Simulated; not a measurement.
## C₂H₈Si₂: geometry relaxation

- system: C₂H₈Si₂
- method: RHF/def2-SVP

Figures and captions count atoms from 1; the log counts them from 0 in places.

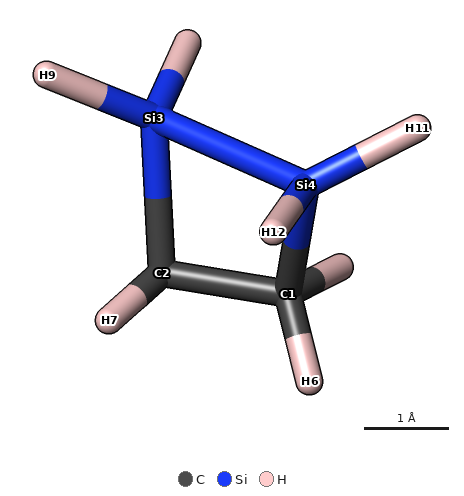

Fig. 1: The starting structure (stick view, seen at a tilt; atoms are numbered from 1 in the order of the input). Bond lengths as drawn: C–C 1.56 Å, C–H 1.11 Å, C–Si 1.93 Å, H–Si 1.51 Å and Si–Si 2.35 Å.

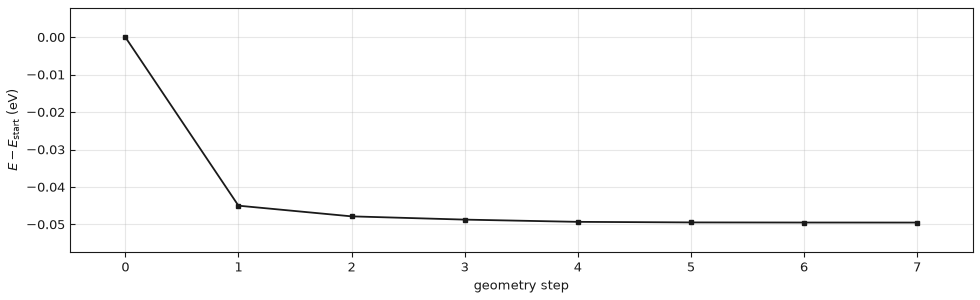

Fig. 2: Progress of the relaxation, step by step (the first geometry is step 0 here and step 1 in the log).

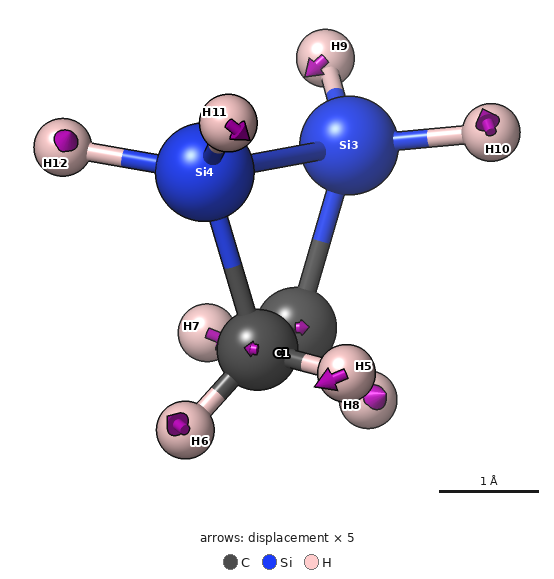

Fig. 3: The starting structure with the displacements as pink arrows, magnified 5 times (ball-and-stick view, seen at an oblique angle). The two geometries are laid on each other by the best rigid fit. The energy falls by 0.050 eV in 7 geometry steps. Largest force component: 0.63 eV/Å at the start, 0.0022 eV/Å at the end. The largest moves after the best rigid fit, 0.074 Å, are those of H5 and H7. By element the largest moves are H 0.074 Å, C 0.030 Å, Si 0.004 Å. Among the contacts that change: Si3–H10 1.508 → 1.485 Å, C1–H5 1.112 → 1.094 Å, C1–Si4 1.932 → 1.923 Å, Si3–Si4 2.347 → 2.354 Å. (Atoms are counted from 1 in the order of the input.)

The input and output of the run follow.

## Input file
```yaml
crystal:
  periodic: [false, false, false]
  atoms:
    - { symbol: C, position_ang: [-0.8974, 0.481957, -0.629584] }
    - { symbol: C, position_ang: [-0.174564, 0.991571, 0.656544] }
    - { symbol: Si, position_ang: [1.368958, -0.168866, 0.601669] }
    - { symbol: Si, position_ang: [-0.257806, -1.340865, -0.618853] }
    - { symbol: H, position_ang: [-0.479813, 0.982791, -1.529889] }
    - { symbol: H, position_ang: [-1.995102, 0.646894, -0.642736] }
    - { symbol: H, position_ang: [-0.765235, 0.727284, 1.560443] }
    - { symbol: H, position_ang: [0.000388, 2.087323, 0.688783] }
    - { symbol: H, position_ang: [1.970695, -0.615138, 1.908739] }
    - { symbol: H, position_ang: [2.462569, 0.403128, -0.264822] }
    - { symbol: H, position_ang: [-0.035323, -2.025705, -1.942238] }
    - { symbol: H, position_ang: [-1.120366, -2.225376, 0.245844] }
basis:
  gaussian: { orbitals: def2-SVP }
hamiltonian:
  xc: hf
output:
  forces: true
relax:
  f_tol: 0.003
  max_steps: 120
```

Command:
```bash
dft run input.yaml --threads 1 --pin off --max-ram 2560MiB --backend cpu --events-out ev --progress --plain --runs-dir out
```

## Output
```
The last accepted step is kept in [file] (removed where the run ends without a failure and the disk answers)
Engine: dft, x86_64-unknown-linux-gnu
Functional definition: HF
  exchange = exact_x
  correlation = 0
1113 factors; integrals over basis functions are off by at most 4.4e-4 eV
mean field evaluation 1: about -17902.3711 eV, gradient 2.6e1 eV
mean field evaluation 2: about -17902.4083 eV, gradient 2.6e1 eV
mean field evaluation 4: about -17904.7186 eV, gradient 3.5e0 eV
mean field evaluation 8: about -17904.7637 eV, gradient 3.8e-4 eV
mean field -17904.76366503 eV, -657.9879284050 hartree, gradient 1.4e-5 eV, S^2 0.000000; 0 other end points of the search recorded, 0 dependent functions left out
the calculation of the forces begins
reference -17904.76366503 eV, -657.9879284050 hartree; 24, 24 occupied and 80, 80 virtual orbitals, 1113 factors
relax step   1: F+E_penalty+E_count = -17904.76366503 eV  Δ(F+E_penalty+E_count) = +0.000e0 eV  max|allowed force component| = 6.294e-1 eV/Å  Δτ_max = 0.0000 Å  (30 SCF iters, accepted)
these checks for a lower state are left out or cut short: starts, cluster_reference, orbital_swaps, neighbouring_geometries, increment
1113 factors; integrals over basis functions are off by at most 4.1e-4 eV
mean field evaluation 16: about -17904.8087 eV, gradient 4.3e-4 eV
mean field -17904.80866602 eV, -657.9895821612 hartree, gradient 1.8e-5 eV, S^2 0.000000; 0 other end points of the search recorded, 0 dependent functions left out
the calculation of the forces begins
reference -17904.80866602 eV, -657.9895821612 hartree; 24, 24 occupied and 80, 80 virtual orbitals, 1113 factors
relax step   2: F+E_penalty+E_count = -17904.80866602 eV  Δ(F+E_penalty+E_count) = -4.500e-2 eV  max|allowed force component| = 1.390e-1 eV/Å  Δτ_max = 0.0265 Å  (29 SCF iters, accepted)
these checks for a lower state are left out or cut short: starts, cluster_reference, orbital_swaps, neighbouring_geometries, increment
1113 factors; integrals over basis functions are off by at most 4.0e-4 eV
mean field -17904.81151743 eV, -657.9896869483 hartree, gradient 1.8e-5 eV, S^2 0.000000; 0 other end points of the search recorded, 0 dependent functions left out
the calculation of the forces begins
reference -17904.81151743 eV, -657.9896869483 hartree; 24, 24 occupied and 80, 80 virtual orbitals, 1113 factors
relax step   3: F+E_penalty+E_count = -17904.81151743 eV  Δ(F+E_penalty+E_count) = -2.851e-3 eV  max|allowed force component| = 7.411e-2 eV/Å  Δτ_max = 0.0209 Å  (29 SCF iters, accepted)
these checks for a lower state are left out or cut short: starts, cluster_reference, orbital_swaps, neighbouring_geometries, increment
1113 factors; integrals over basis functions are off by at most 4.0e-4 eV
mean field -17904.81238679 eV, -657.9897188969 hartree, gradient 8.0e-6 eV, S^2 0.000000; 0 other end points of the search recorded, 0 dependent functions left out
the calculation of the forces begins
reference -17904.81238679 eV, -657.9897188969 hartree; 24, 24 occupied and 80, 80 virtual orbitals, 1113 factors
relax step   4: F+E_penalty+E_count = -17904.81238679 eV  Δ(F+E_penalty+E_count) = -8.694e-4 eV  max|allowed force component| = 1.650e-2 eV/Å  Δτ_max = 0.0105 Å  (24 SCF iters, accepted)
these checks for a lower state are left out or cut short: starts, cluster_reference, orbital_swaps, neighbouring_geometries, increment
1113 factors; integrals over basis functions are off by at most 4.0e-4 eV
mean field evaluation 32: about -17904.7720 eV, gradient 9.6e-1 eV
mean field -17904.81298464 eV, -657.9897408675 hartree, gradient 1.8e-5 eV, S^2 0.000000; 0 other end points of the search recorded, 0 dependent functions left out
the calculation of the forces begins
reference -17904.81298464 eV, -657.9897408675 hartree; 24, 24 occupied and 80, 80 virtual orbitals, 1113 factors
relax step   5: F+E_penalty+E_count = -17904.81298464 eV  Δ(F+E_penalty+E_count) = -5.979e-4 eV  max|allowed force component| = 1.422e-2 eV/Å  Δτ_max = 0.0217 Å  (29 SCF iters, accepted)
these checks for a lower state are left out or cut short: starts, cluster_reference, orbital_swaps, neighbouring_geometries, increment
1113 factors; integrals over basis functions are off by at most 4.0e-4 eV
mean field -17904.81313393 eV, -657.9897463537 hartree, gradient 7.0e-6 eV, S^2 0.000000; 0 other end points of the search recorded, 0 dependent functions left out
the calculation of the forces begins
reference -17904.81313393 eV, -657.9897463537 hartree; 24, 24 occupied and 80, 80 virtual orbitals, 1113 factors
relax step   6: F+E_penalty+E_count = -17904.81313393 eV  Δ(F+E_penalty+E_count) = -1.493e-4 eV  max|allowed force component| = 1.556e-2 eV/Å  Δτ_max = 0.0138 Å  (24 SCF iters, accepted)
these checks for a lower state are left out or cut short: starts, cluster_reference, orbital_swaps, neighbouring_geometries, increment
1113 factors; integrals over basis functions are off by at most 4.0e-4 eV
mean field -17904.81316404 eV, -657.9897474601 hartree, gradient 7.4e-5 eV, S^2 0.000000; 0 other end points of the search recorded, 0 dependent functions left out
the calculation of the forces begins
reference -17904.81316404 eV, -657.9897474601 hartree; 24, 24 occupied and 80, 80 virtual orbitals, 1113 factors
relax step   7: F+E_penalty+E_count = -17904.81316404 eV  Δ(F+E_penalty+E_count) = -3.010e-5 eV  max|allowed force component| = 6.886e-3 eV/Å  Δτ_max = 0.0029 Å  (21 SCF iters, accepted)
these checks for a lower state are left out or cut short: starts, cluster_reference, orbital_swaps, neighbouring_geometries, increment
1113 factors; integrals over basis functions are off by at most 4.0e-4 eV
mean field -17904.81317411 eV, -657.9897478303 hartree, gradient 5.5e-5 eV, S^2 0.000000; 0 other end points of the search recorded, 0 dependent functions left out
the calculation of the forces begins
reference -17904.81317411 eV, -657.9897478303 hartree; 24, 24 occupied and 80, 80 virtual orbitals, 1113 factors
relax step   8: F+E_penalty+E_count = -17904.81317411 eV  Δ(F+E_penalty+E_count) = -1.007e-5 eV  max|allowed force component| = 2.225e-3 eV/Å  Δτ_max = 0.0017 Å  (20 SCF iters, accepted)
1113 factors; integrals over basis functions are off by at most 4.0e-4 eV
mean field evaluation 64: about -17904.8132 eV, gradient 3.3e-4 eV
mean field -17904.81317411 eV, -657.9897478303 hartree, gradient 5.5e-5 eV, S^2 0.000000; 1 other end points of the search recorded, 0 dependent functions left out
the calculation of the forces begins
reference -17904.81317411 eV, -657.9897478303 hartree; 24, 24 occupied and 80, 80 virtual orbitals, 1113 factors
Total energy: -17904.81317411 eV, -657.9897478303 hartree
Atom 0 at    -0.915025     0.464960    -0.611835 Å, force     0.001918     0.000931    -0.002225 eV/Å
Atom 1 at    -0.153339     1.003771     0.639251 Å, force    -0.001470    -0.001521     0.002223 eV/Å
Atom 2 at     1.370565    -0.167863     0.605265 Å, force    -0.000990     0.000322     0.000126 eV/Å
Atom 3 at    -0.259583    -1.342379    -0.621708 Å, force    -0.000047     0.001084    -0.000147 eV/Å
Atom 4 at    -0.549846     0.965653    -1.513944 Å, force    -0.000019     0.000067     0.000384 eV/Å
Atom 5 at    -1.995286     0.619946    -0.575020 Å, force    -0.001214    -0.000598     0.000988 eV/Å
Atom 6 at    -0.728413     0.789983     1.545580 Å, force    -0.000046     0.000037    -0.000365 eV/Å
Atom 7 at     0.025626     2.080788     0.620574 Å, force     0.000907     0.000994    -0.000988 eV/Å
Atom 8 at     1.911671    -0.610480     1.912927 Å, force    -0.000035    -0.001280     0.000880 eV/Å
Atom 9 at     2.488203     0.368332    -0.212389 Å, force     0.000973     0.000980    -0.001667 eV/Å
Atom 10 at    -0.020008    -1.966841    -1.945089 Å, force     0.001228    -0.000356    -0.000915 eV/Å
Atom 11 at    -1.097563    -2.260872     0.190287 Å, force    -0.001205    -0.000658     0.001705 eV/Å
Dipole moment:    -0.044940     0.061430     0.000912 e Å
```

## Trajectory as extended XYZ (Å, eV, eV/Å), 8 frames, from step=1 to step=8
```
12
Properties=species:S:1:pos:R:3:forces:R:3 step=1 energy=-17904.76366
C    -0.8974    0.4820   -0.6296   -0.3063   0.1305  -0.4301
C    -0.1746    0.9916    0.6565   -0.0262   0.3226   0.4380
Si    1.3690   -0.1689    0.6017    0.3920   0.1664   0.0935
Si   -0.2578   -1.3409   -0.6189   -0.2780  -0.3208  -0.0946
H    -0.4798    0.9828   -1.5299   -0.2276  -0.2105   0.4965
H    -1.9951    0.6469   -0.6427    0.6294  -0.0586   0.0343
H    -0.7652    0.7273    1.5604    0.2617   0.1632  -0.4975
H     0.0004    2.0873    0.6888   -0.1342  -0.6169  -0.0450
H     1.9707   -0.6151    1.9087   -0.2002   0.1387  -0.3880
H     2.4626    0.4031   -0.2648   -0.2790  -0.1618   0.2677
H    -0.0353   -2.0257   -1.9422   -0.0651   0.2266   0.3946
H    -1.1204   -2.2254    0.2458    0.2335   0.2208  -0.2696
12
Properties=species:S:1:pos:R:3:forces:R:3 step=2 energy=-17904.80867
C    -0.8972    0.4732   -0.6245   -0.0874   0.0428  -0.1344
C    -0.1664    0.9889    0.6515   -0.0124   0.0948   0.1365
Si    1.3740   -0.1653    0.5954    0.0420   0.0586   0.0874
Si   -0.2626   -1.3447   -0.6123   -0.0718  -0.0223  -0.0855
H    -0.4931    0.9791   -1.5120   -0.0542  -0.0928   0.0968
H    -1.9795    0.6452   -0.6234    0.1372  -0.0289   0.0147
H    -0.7582    0.7395    1.5429    0.1039   0.0254  -0.0980
H    -0.0028    2.0724    0.6692   -0.0142  -0.1390  -0.0172
H     1.9537   -0.6063    1.8910   -0.0377   0.0197  -0.0560
H     2.4677    0.4011   -0.2418   -0.0662  -0.0487   0.0293
H    -0.0376   -2.0069   -1.9238   -0.0055   0.0418   0.0565
H    -1.1210   -2.2311    0.2217    0.0663   0.0487  -0.0301
12
Properties=species:S:1:pos:R:3:forces:R:3 step=3 energy=-17904.81152
C    -0.9022    0.4712   -0.6215    0.0069  -0.0270  -0.0099
C    -0.1630    0.9932    0.6487    0.0244  -0.0155   0.0095
Si    1.3690   -0.1667    0.6053   -0.0130   0.0056  -0.0729
Si   -0.2601   -1.3404   -0.6220   -0.0001   0.0122   0.0741
H    -0.5109    0.9705   -1.5128    0.0107   0.0262  -0.0072
H    -1.9806    0.6374   -0.6095   -0.0278  -0.0052   0.0073
H    -0.7446    0.7541    1.5438   -0.0284  -0.0023   0.0074
H     0.0049    2.0714    0.6552    0.0133   0.0248  -0.0072
H     1.9387   -0.6057    1.9006   -0.0036  -0.0046   0.0188
H     2.4604    0.3821   -0.2370    0.0395   0.0157   0.0075
H    -0.0333   -1.9918   -1.9332    0.0054   0.0027  -0.0189
H    -1.1012   -2.2303    0.2162   -0.0272  -0.0327  -0.0086
12
Properties=species:S:1:pos:R:3:forces:R:3 step=4 energy=-17904.81239
C    -0.9034    0.4698   -0.6204   -0.0018  -0.0124  -0.0009
C    -0.1613    0.9939    0.6476    0.0127  -0.0020   0.0007
Si    1.3709   -0.1655    0.6018   -0.0094   0.0004  -0.0118
Si   -0.2618   -1.3419   -0.6184    0.0025   0.0084   0.0125
H    -0.5140    0.9700   -1.5122    0.0026   0.0077  -0.0095
H    -1.9822    0.6348   -0.6056   -0.0165   0.0003   0.0054
H    -0.7433    0.7570    1.5433   -0.0081  -0.0002   0.0096
H     0.0079    2.0722    0.6512    0.0047   0.0159  -0.0051
H     1.9355   -0.6062    1.8993   -0.0002  -0.0023   0.0129
H     2.4683    0.3863   -0.2321    0.0134  -0.0022  -0.0011
H    -0.0317   -1.9888   -1.9318    0.0023   0.0000  -0.0130
H    -1.1079   -2.2365    0.2111   -0.0021  -0.0136   0.0004
12
Properties=species:S:1:pos:R:3:forces:R:3 step=5 energy=-17904.81299
C    -0.9106    0.4676   -0.6157    0.0082  -0.0006   0.0119
C    -0.1572    1.0002    0.6431   -0.0021  -0.0079  -0.0121
Si    1.3703   -0.1661    0.6032    0.0142  -0.0005   0.0011
Si   -0.2612   -1.3416   -0.6197   -0.0035  -0.0138  -0.0012
H    -0.5322    0.9671   -1.5130   -0.0076   0.0024  -0.0055
H    -1.9901    0.6290   -0.5888   -0.0019  -0.0026  -0.0029
H    -0.7351    0.7735    1.5444    0.0000   0.0079   0.0056
H     0.0156    2.0783    0.6345    0.0030   0.0010   0.0029
H     1.9226   -0.6072    1.9068   -0.0072  -0.0013   0.0016
H     2.4816    0.3737   -0.2212   -0.0048   0.0032  -0.0003
H    -0.0264   -1.9765   -1.9391    0.0034   0.0067  -0.0015
H    -1.1004   -2.2531    0.1994   -0.0017   0.0056   0.0004
12
Properties=species:S:1:pos:R:3:forces:R:3 step=6 energy=-17904.81313
C    -0.9147    0.4651   -0.6124    0.0156   0.0072   0.0075
C    -0.1536    1.0035    0.6398   -0.0118  -0.0123  -0.0076
Si    1.3707   -0.1672    0.6043    0.0044   0.0021   0.0030
Si   -0.2603   -1.3424   -0.6207   -0.0035  -0.0034  -0.0033
H    -0.5456    0.9639   -1.5140   -0.0070   0.0043   0.0001
H    -1.9946    0.6227   -0.5775    0.0002  -0.0027  -0.0025
H    -0.7281    0.7854    1.5455   -0.0020   0.0080   0.0001
H     0.0228    2.0810    0.6230    0.0025  -0.0010   0.0025
H     1.9125   -0.6102    1.9118    0.0006   0.0016  -0.0031
H     2.4873    0.3702   -0.2144   -0.0014  -0.0037   0.0011
H    -0.0204   -1.9675   -1.9440   -0.0016  -0.0002   0.0032
H    -1.0992   -2.2596    0.1922    0.0040   0.0002  -0.0010
12
Properties=species:S:1:pos:R:3:forces:R:3 step=7 energy=-17904.81316
C    -0.9150    0.4651   -0.6120    0.0069   0.0047   0.0031
C    -0.1534    1.0038    0.6394   -0.0066  -0.0052  -0.0031
Si    1.3706   -0.1674    0.6048    0.0001  -0.0026   0.0020
Si   -0.2600   -1.3423   -0.6212    0.0025  -0.0006  -0.0021
H    -0.5482    0.9650   -1.5139   -0.0037  -0.0001   0.0010
H    -1.9952    0.6212   -0.5759   -0.0002  -0.0008  -0.0005
H    -0.7283    0.7883    1.5456    0.0013   0.0035  -0.0010
H     0.0245    2.0810    0.6215    0.0008  -0.0001   0.0004
H     1.9113   -0.6102    1.9127    0.0013   0.0003  -0.0014
H     2.4883    0.3681   -0.2135   -0.0010   0.0009   0.0008
H    -0.0201   -1.9664   -1.9448   -0.0007  -0.0012   0.0015
H    -1.0975   -2.2611    0.1913   -0.0005   0.0013  -0.0008
12
Properties=species:S:1:pos:R:3:forces:R:3 step=8 energy=-17904.81317
C    -0.9150    0.4650   -0.6118    0.0019   0.0009  -0.0022
C    -0.1533    1.0038    0.6393   -0.0015  -0.0015   0.0022
Si    1.3706   -0.1679    0.6053   -0.0010   0.0003   0.0001
Si   -0.2596   -1.3424   -0.6217    0.0000   0.0011  -0.0001
H    -0.5498    0.9657   -1.5139    0.0000   0.0001   0.0004
H    -1.9953    0.6199   -0.5750   -0.0012  -0.0006   0.0010
H    -0.7284    0.7900    1.5456    0.0000   0.0000  -0.0004
H     0.0256    2.0808    0.6206    0.0009   0.0010  -0.0010
H     1.9117   -0.6105    1.9129    0.0000  -0.0013   0.0009
H     2.4882    0.3683   -0.2124    0.0010   0.0010  -0.0017
H    -0.0200   -1.9668   -1.9451    0.0012  -0.0004  -0.0009
H    -1.0976   -2.2609    0.1903   -0.0012  -0.0007   0.0017
```

## Key numbers

| quantity | value |
| --- | --- |
| outcome | converged |
| total energy | −17904.8132 eV |
| mean-field energy | −17904.8132 eV |
| largest force (length of the vector) at the end | 0.003 eV/Å |
| hardware | 1 thread of AMD EPYC (Zen 5), 16 GiB of memory available, shared host |
| wall time | 7.6 s |
| peak memory | 0.22 GiB |
